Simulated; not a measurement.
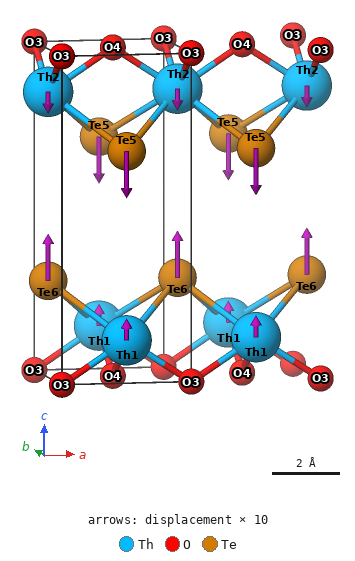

This is a relaxation of a crystal of ThTeO (built on the PbFCl type). The starting structure is drawn; purple arrows show the displacements (the part carried along by the change of the cell is left out), magnified 10 times.

A ball-and-stick model of the cell of the calculation, repeated 2 × 1 × 1 with one cell outlined, seen slightly off an axis.

Case: volume 26.095 Å^3/atom.

Method: DFT PBE, scalar-relativistic, plane waves, PAW. (plane-wave cutoff 420 eV; k-point mesh 6 × 6 × 4; occupations gaussian; smearing width 0.05 eV; no spin polarisation; cell relaxed at fixed volume; force threshold 0.04 eV/Å; at most 40 steps)

Atoms of which element are displaced furthest, and by how much?

Tellurium: up to 0.14 Å, against 0.07 Å for thorium.

What did the optimiser do to the structure, and how much energy did it gain?

The largest moves relative to the cell, 0.14 Å, are those of Te5 and Te6. Te6 goes along +c. By element the largest moves are Te 0.14 Å, Th 0.07 Å. O stays in place. The drawn cell changes at constant volume: a = b 3.972 → 4.034 Å (+1.6 %), c 9.926 → 9.622 Å (−3.1 %). Some distances before and after: Th1–Te6 3.244 → 3.296 Å, Th1–O3 2.371 → 2.411 Å. The space group stays P4/nmm (No. 129). After 3 accepted moves (4 points after the start) the energy has fallen by 19.7 meV per atom. Largest force component: 0.65 eV/Å at the start, 0.013 eV/Å at the end. Pressure: 4.77 GPa at the start and −0.12 GPa at the end. The SCF was repeated once at an unchanged geometry on a basis and grid sized afresh for the cell, which shifted the energy by 0.2 meV per atom at most.

Cost: the PBE fixed-volume relaxation behind this (6 atoms in its input) took 12 s on 8 threads of Arm Neoverse V1, with a peak memory of 0.77 GiB. The command was `dft run input.yaml --threads 8 --pin off --max-ram 12288MiB --backend cpu --events-out ev --progress --plain --runs-dir out`. The host was shared with other jobs. The program was a development build.
